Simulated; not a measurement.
**Atomic calculation for O²⁺**

O²⁺ (Z = 8, 6 electrons) in the configuration [He] 2s2 2p2 (open shells shared over both j by 2j + 1). The speed of light is set to 205.554 atomic units. Computed at this level: Dirac Kohn-Sham, PBE, spin-unpolarised, spherical densities, point nucleus (the in-house radial solver).

## Input file
```
Z 8
configuration [He] 2s2 2p2
relativity Dirac
functional pbe,pbe
spin unpolarised
j_filling average
nucleus point
c 205.554
```

Energies in input and log are in hartree, lengths in bohr.

## The program's output
```
1s1/2   1   2.0000         -20.48753487
2s1/2   1   2.0000          -2.14291759
2p1/2   1   0.6667          -1.58975247
2p3/2   1   1.3333          -1.58889198
Etot -73.13195294955646
Ekin 73.02984512117249
Encl -165.62077402372543
Eh 26.738782291849116
Exc -7.279806338852641
err 5.495662258876364e-10
it 13
```

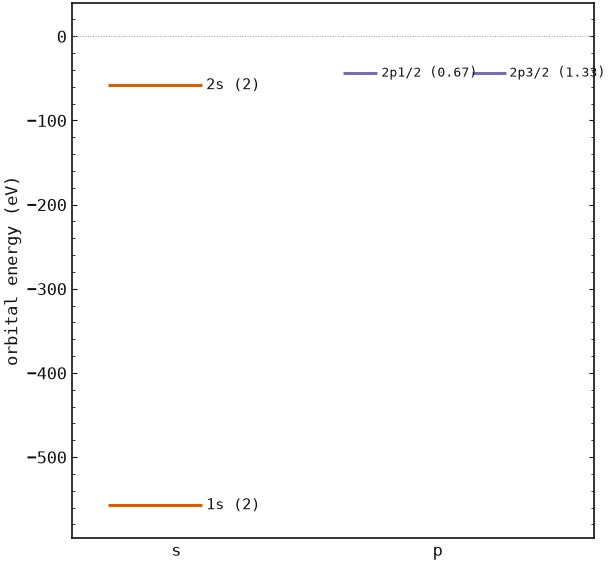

Figure 1. The outer levels are drawn by angular momentum (occupations in brackets, the lower j at the left of each column). The highest occupied level is 2p3/2 at −43.2 eV. From the top down the occupied levels run 2p3/2 (−43.2 eV), 2p1/2 (−43.3 eV), 2s (−58.3 eV), 1s (−557.5 eV). Spin-orbit splittings: 2p 0.0234 eV.

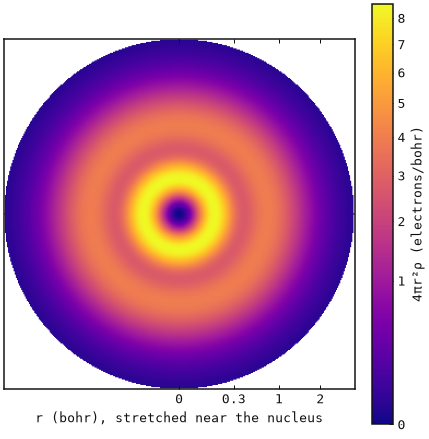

Figure 2. The radial density 4πr²ρ as a disc about the nucleus, with the radius drawn as r to the power 0.5. There are 2 maxima, at r = 0.128 and 0.794 bohr, parted by a minimum at 0.429 bohr, inside which lie 2.2 electrons.

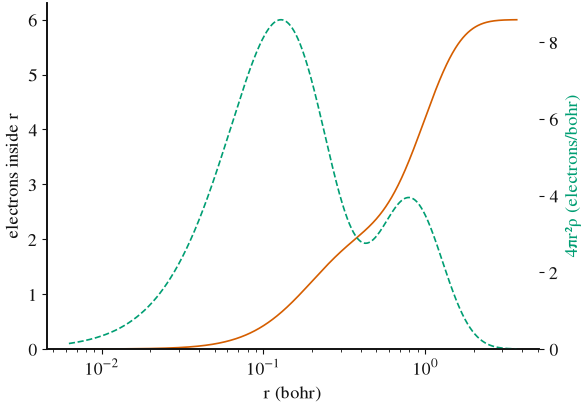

Figure 3. The number of electrons inside radius r (solid) and the radial density 4πr²ρ (dashed). The count levels off at 6 electrons. Half of them lie within 0.685 bohr, 90 % within 1.48 bohr and 99 % within 2.32 bohr. The radial density has a minimum at 0.429 bohr, where the count stands at 2.2; this parts the shells that the density resolves.

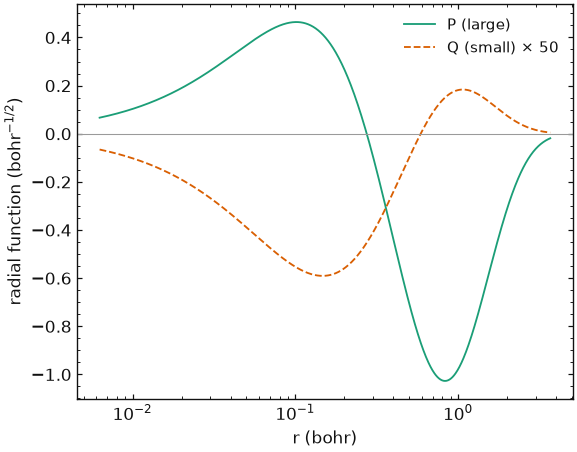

Figure 4. The large and small radial components of the 2s1/2 spinor. The spinor has κ = −1: the large component has l = 0 and 1 radial node (r = 0.275 bohr), the small one has l = 1. The small component carries 0.0046 % of the norm; ⟨r⟩ = 1.03 bohr and the eigenvalue is −58.3 eV.

## Summary

| quantity | value |
| --- | --- |
| outcome | converged |
| total energy | −73.131953 hartree |
| kinetic energy | 73.029845 hartree |
| electron–nucleus energy | −165.620774 hartree |
| Hartree energy | 26.738782 hartree |
| exchange–correlation energy | −7.279806 hartree |
| radius at density 0.001 e/bohr³ | 2.58 bohr |
| SCF iterations | 13 |
| hardware | 1 CPU thread, shared host |

## Notes

The speed of light is 1.5 times its true value, so the relativistic shifts and splittings are not those of the real element.

The run behind this took 0.06 s on one thread (processor not recorded).
